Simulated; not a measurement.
# Single-point calculation of Ca

Ca (slab, 6 atoms in the cell), computed with DFT, PBE, norm-conserving pseudopotentials, the program's default files, scalar-relativistic, no spin polarisation.

It belongs to a series of runs on one base structure; here: norm-conserving files. Figures and captions count atoms from 1; the log counts them from 0 in places.

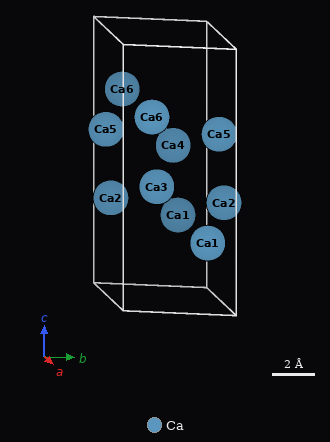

Figure 1. The structure as given in the input (spheres-only view of the cell of the calculation, with the vacuum cut short, seen slightly off an axis; atoms are numbered from 1 in the order of the input). An atom can appear more than once, as a periodic image.

Key numbers

```csv
quantity,value
outcome,converged
electrons treated,60
free energy,−6318.2934 eV
Fermi energy,−0.433 eV
largest force (length of the vector),0.001 eV/Å
hardware,"2 threads of Intel Xeon (Granite Rapids), 32 GiB of memory available, shared host"
wall time,69 s (CPU time 2.3 min)
peak memory,2.5 GiB
```

Input
```yaml
crystal:
  lattice:
    - [6.7672225418, 0.0, 0.0]
    - [2.2557408473, 5.0439898742, 0.0]
    - [0.0, 0.0, 26.1776]
  atoms:
    - { symbol: Ca, position: [0.0141781824, 0.7429109088, 0.3854409876] }
    - { symbol: Ca, position: [0.4076084866, 0.0461957567, 0.4317137082] }
    - { symbol: Ca, position: [0.8044488112, 0.3477755944, 0.4759950871] }
    - { symbol: Ca, position: [0.1955511921, 0.6522244039, 0.5240049137] }
    - { symbol: Ca, position: [0.5923915108, 0.9538042446, 0.5682862898] }
    - { symbol: Ca, position: [-0.0141781832, 0.2570890916, 0.6145590136] }
kpoints:
  mp_grid: { grid: [7, 7, 1] }
scf:
  occupations: { method: fermi_dirac, width: 0.1 }
hamiltonian:
  xc: pbe
  pseudopotentials: { kind: nc }
output:
  forces: true
  stress: true
  eigenvalues: true
efield:
  axis: 3
  amplitude: 0
  dipole_correction: true
```

Run as:
```bash
dft run input.yaml --threads 2 --pin off --max-ram 4096MiB --backend cpu --events-out ev --progress --plain --runs-dir out
```

The program's output
```
Engine: dft, x86_64-unknown-linux-gnu
Pseudopotentials: kind: nc
Pseudopotential: Ca, nc, valence charge 10, recommended cutoff 925.187132 eV (normal), Ca.nc.paw (PseudoDojo's, or run here from an input of PseudoDojo's: the run reads no file of this project's for it)
Functional definition: PBE
  parameter kappa = 0.804
  parameter beta = 0.06672455060314922
  exchange = pbe_x(kappa = kappa, mu = beta*pi^2/3)
  correlation = pbe_c(beta = beta)
Crystal: 6 atoms, lattice volume = 893.541 Å³
Basis set: ecut = 925.187132 eV, 57199 PW (Γ), exchange–correlation on 144×120×540 points (8 copies of the dense FFT grid, shifted against one another)
Bands: 36, of which v1, the nominal top of the filled ones, is band 30 counted from 1 (29 counted from 0)
Symmetry: 2 space group operations
k-points: 16 of 49 (time reversal used)
Non-local potential: Ca, projectors of the file, l = 0: 2, l = 1: 2, l = 2: 2
Initial density: superposition of atomic densities (neutral atoms: chi_scale 0, normalization atom)
Initial wavefunctions: pseudopotential atomic-orbital guess
Functional: x = pbe(κ = 0.804, μ = 0.2195149727645171), c = pbe(β = 0.06672455060314922)
SCF iter   1: F=—  HF=-6320.000705 eV  |F-HF|=—  |Δ(HF+E_count)|=         —  Δρ=9.63e-3  dr2=1.24e1  ethr=3.10e-3  p=0.000 e·Å  D=5.29e-14 V/Å  ΔV_dip=-0.00 eV  dr2_dipole=4.76e-13  V_vac-E_F(+/−)=4.76/4.76 eV  ⟨swp⟩=26.3  Hψ=5684  notcnv=0
efield: sawtooth ramp at fractional position 0.9500 (placed from the atoms, in the widest stretch of the axis that holds none; the zero of the levels goes with the place), width 0.1000; the density the first Hamiltonian is built on has a dipole p = 0.000 e·Å; the dipole correction subtracts the counter field D = 5.29e-14 V/Å, which shifts the + side's vacuum level by -0.00 eV against the − side's; the planar-averaged density in the ramp window peaks in size at 3.2e-8 e/Å³
preconditioner: auto → LDOS  [metal: Δε(μ)=0.026 eV  Ē_g=1.919 eV  σ=0.100 eV  W_gap=0.06  n_scr=80 (ndim 8)  ℏωp=4.3 eV  f_vac=0.601  D(μ)=7.50/eV (n_scr^D=20)  β→1.0]
SCF iter   2: F=—  HF=-6318.311125 eV  |F-HF|=—  |Δ(HF+E_count)|=    1.69e0  Δρ=2.58e-3  dr2=2.43e-1  ethr=3.10e-3  p=0.000 e·Å  D=2.51e-5 V/Å  ΔV_dip=-0.00 eV  dr2_dipole=1.67e-6  V_vac-E_F(+/−)=2.36/2.36 eV  ⟨swp⟩=7.5  Hψ=1555  notcnv=0
SCF iter   3: F=—  HF=-6318.291308 eV  |F-HF|=—  |Δ(HF+E_count)|=   1.98e-2  Δρ=6.80e-4  dr2=9.67e-3  ethr=4.05e-4  p=-0.000 e·Å  D=-2.97e-5 V/Å  ΔV_dip=0.00 eV  dr2_dipole=6.07e-7  V_vac-E_F(+/−)=2.72/2.72 eV  ⟨swp⟩=28.1  Hψ=8950  notcnv=0  defer=1
automatic band count: the SCF goes on with 42 bands, as 36 were too few: the levels above may hold too much charge
SCF iter   4: F=—  HF=-6318.293176 eV  |F-HF|=—  |Δ(HF+E_count)|=   1.87e-3  Δρ=2.21e-4  dr2=7.50e-4  ethr=1.61e-5  p=0.000 e·Å  D=2.03e-5 V/Å  ΔV_dip=-0.00 eV  dr2_dipole=2.27e-7  V_vac-E_F(+/−)=2.70/2.70 eV  ⟨swp⟩=3.9  Hψ=1486  notcnv=0
SCF iter   5: F=—  HF=-6318.293187 eV  |F-HF|=—  |Δ(HF+E_count)|=   1.16e-5  Δρ=4.20e-5  dr2=2.80e-5  ethr=1.25e-6  p=0.000 e·Å  D=1.70e-6 V/Å  ΔV_dip=-0.00 eV  dr2_dipole=2.16e-10  V_vac-E_F(+/−)=2.71/2.71 eV  ⟨swp⟩=3.8  Hψ=1320  notcnv=0
SCF iter   6: F=—  HF=-6318.293445 eV  |F-HF|=—  |Δ(HF+E_count)|=   2.58e-4  Δρ=1.05e-5  dr2=1.66e-6  ethr=4.67e-8  p=0.000 e·Å  D=2.82e-7 V/Å  ΔV_dip=-0.00 eV  dr2_dipole=1.48e-12  V_vac-E_F(+/−)=2.71/2.71 eV  ⟨swp⟩=4.3  Hψ=1562  notcnv=0
SCF iter   7: F=-6318.293446 eV  HF=-6318.293446 eV  |F-HF|=2.22e-8  |Δ(HF+E_count)|=   2.46e-7  Δρ=1.95e-6  dr2=9.45e-8  ethr=1.67e-10  p=0.000 e·Å  D=1.90e-7 V/Å  ΔV_dip=-0.00 eV  dr2_dipole=3.82e-11  V_vac-E_F(+/−)=2.71/2.71 eV  ⟨swp⟩=29.3  Hψ=5525  notcnv=0
SCF 1 converged in 7 iterations: F = -6318.293446 eV  dr2 = 9.45e-8
SCF converged after 7 iterations
Free energy (F): -6318.293446 eV
Harris-Foulkes:  -6318.293446 eV  (|F-HF|=2.22e-8)
Internal energy: -6318.039990 eV  (E = F + TS)
E sigma→0 (E₀):  -6318.166718 eV
Entropy (-TS):   -0.253456 eV (-42.243 meV/atom)
Fermi energy:    -0.433442 eV
Dipole field:    D = -0.000004 V/Å  (p = -0.000018 e·Å, saw-weighted, corrected)
Work function:   Φ+ = 2.7146 eV   Φ− = 2.7145 eV
Levels:          The Fermi level and band energies are counted from a zero that moves with the ramp; work functions are not
--- Per-component energies (eV) ---
  E_band       = -1392.755634
  E_kinetic    = 2146.438674
  E_local      = -27857.957102  (includes V_loc(G=0)·N_el)
  E_nonlocal   = 541.126806
  E_hartree    = 12448.003643
  E_xc         = -1186.693822
  E_vxc        = -1118.380073  (∫ρ·V_xc dr)
  E_efield     = 0.000000  (sawtooth field / dipole correction)
  E_vefield    = 0.000000  (∫n·V_field dr)
  E_ewald      = 7591.041811
  E_smearing   = -0.253456  (= −TS)
  E_closure    = 0.000000  (closes the sum)
  Σ components = -6318.293446   (vs F -6318.293446, Δ=0.00e0)
--- Forces (eV/Å), atoms counted from 1 ---
  atom   1  Ca     0.00018233    -0.00008154     0.00117342
  atom   2  Ca     0.00103188    -0.00046147     0.00065180
  atom   3  Ca    -0.00087414     0.00039093    -0.00109330
  atom   4  Ca     0.00087405    -0.00039089     0.00109741
  atom   5  Ca    -0.00103194     0.00046150    -0.00064992
  atom   6  Ca    -0.00018203     0.00008140    -0.00117490
  max |Σ_I F_I| component: 4.50e-6 eV/Å
--- Stress (GPa, compression-positive) ---
       -0.157010      -0.062111      -0.000655
       -0.062111      -0.268117       0.000293
       -0.000655       0.000293      -0.001488
  P = ⅓ Tr σ = -0.1422 GPa (-1.422 kbar)
--- Band table (eV; the first three rows and the last of 16) ---
  k-point 0: bands = ["-43.3713", "-43.3713", "-42.8027", "-42.7989", "-42.4277", "-42.4210", "-24.3593", "-24.3586", "-24.3294", "-24.3291", "-24.3156", "-24.3154", "-23.8377", "-23.7934", "-23.7693", "-23.7610", "-23.7502", "-23.7469", "-23.4367", "-23.4235", "-23.4140", "-23.4097", "-23.3791", "-23.3687", "-4.0473", "-2.8296", "-1.3279", "-0.8420", "-0.5586", "-0.2212", "-0.1078", "0.0432", "0.0798", "0.1263", "0.3710", "0.3973", "0.4187", "0.6605", "0.7108", "0.8242", "0.8988", "1.3846"]
  k-point 1: bands = ["-43.3713", "-43.3712", "-42.8027", "-42.7989", "-42.4274", "-42.4213", "-24.3593", "-24.3586", "-24.3293", "-24.3291", "-24.3158", "-24.3157", "-23.8378", "-23.7934", "-23.7694", "-23.7616", "-23.7499", "-23.7470", "-23.4369", "-23.4256", "-23.4114", "-23.4087", "-23.3798", "-23.3693", "-3.9121", "-2.7094", "-1.2424", "-0.9312", "-0.4904", "-0.3365", "-0.2115", "-0.1032", "-0.0622", "0.0368", "0.3467", "0.4737", "0.5597", "0.6994", "0.7318", "0.8246", "0.8812", "1.3284"]
  k-point 2: bands = ["-43.3712", "-43.3712", "-42.8026", "-42.7989", "-42.4266", "-42.4221", "-24.3593", "-24.3588", "-24.3292", "-24.3290", "-24.3164", "-24.3163", "-23.8381", "-23.7933", "-23.7697", "-23.7628", "-23.7492", "-23.7473", "-23.4366", "-23.4288", "-23.4110", "-23.4035", "-23.3817", "-23.3699", "-3.5167", "-2.3613", "-1.2339", "-1.1108", "-0.9154", "-0.5367", "-0.3263", "-0.2044", "0.0586", "0.0950", "0.2960", "0.4521", "0.4545", "0.7656", "0.8519", "0.9447", "1.0055", "1.1345"]
  k-point 15: bands = ["-43.3712", "-43.3712", "-42.8026", "-42.7989", "-42.4257", "-42.4231", "-24.3595", "-24.3589", "-24.3286", "-24.3284", "-24.3160", "-24.3158", "-23.8382", "-23.7927", "-23.7698", "-23.7614", "-23.7498", "-23.7464", "-23.4379", "-23.4232", "-23.4154", "-23.3951", "-23.3861", "-23.3759", "-2.9600", "-2.8168", "-1.9535", "-1.5786", "-0.9213", "-0.7756", "-0.2092", "-0.0909", "0.1995", "0.2444", "0.2490", "0.3752", "0.5063", "0.8095", "0.8630", "0.9969", "1.0042", "1.0630"]
```
